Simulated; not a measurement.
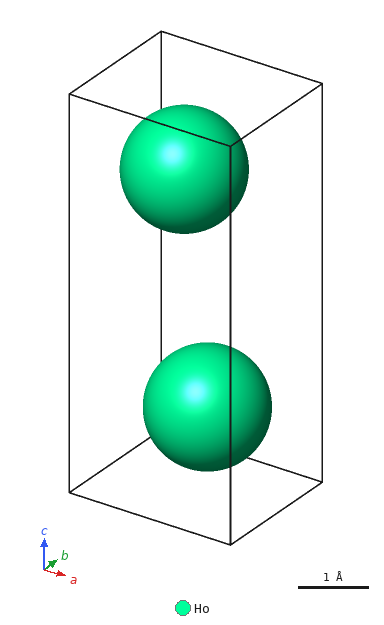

View slightly off an axis, drawn as a spheres-only model. Lines trace the edges of the conventional unit cell.

Edges and angles: a = 3.672 Å, b = 3.672 Å, c = 5.918 Å, α = 90.00°, β = 90.00°, γ = 120.00°.

**Determine the atoms per cell.**

2 (holmium), counting shared atoms by their share.

**Which space group does it belong to?**

P6_3/mmc (No. 194), with Ho on 2d.

**What is the name of this structure type?**

Hexagonal close-packed (Mg type).

Starting structure: the standard structure of this element. Earlier steps of the study may have refined or changed the cell and positions. A calculation with the program used it as input.
